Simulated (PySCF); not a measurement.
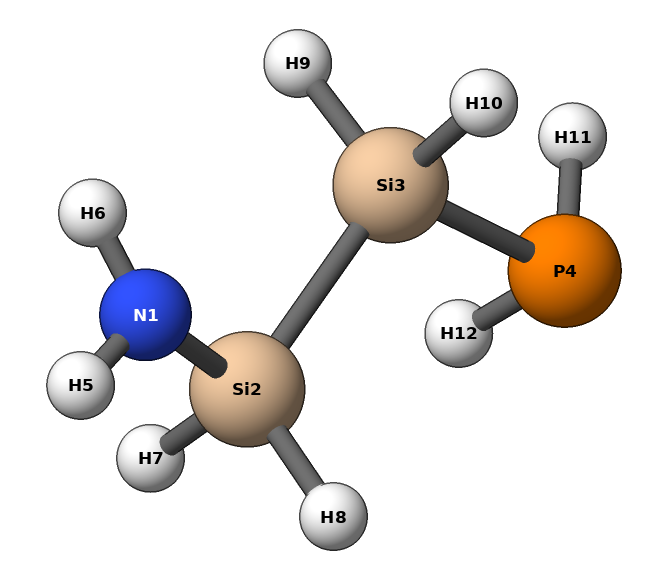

Geometry: an end point of a reaction path computed with GFN2-xTB. Method: GIAO PBE0/pcSseg-1 NMR shielding, non-relativistic, gas phase (PySCF 2.14.0). Principal shieldings σ11 ≤ σ22 ≤ σ33, span Ω = σ33 − σ11, skew κ = 3(σiso − σ22)/Ω.

Give the shielding tensors of the N atoms.

```json
{"atom": "N1", "σ11": "229.1", "σ22": "261.9", "σ33": "311.5", "σiso": "267.5", "Ω": "82.4", "κ": "0.20"}
```

Shieldings and span in ppm.

The PBE0/pcSseg-1 NMR shielding run behind this (12 atoms in its input) took 8.1 s on one thread of Arm Neoverse V1, with a peak memory of 0.7 GiB. The host was shared, so the time is rough.
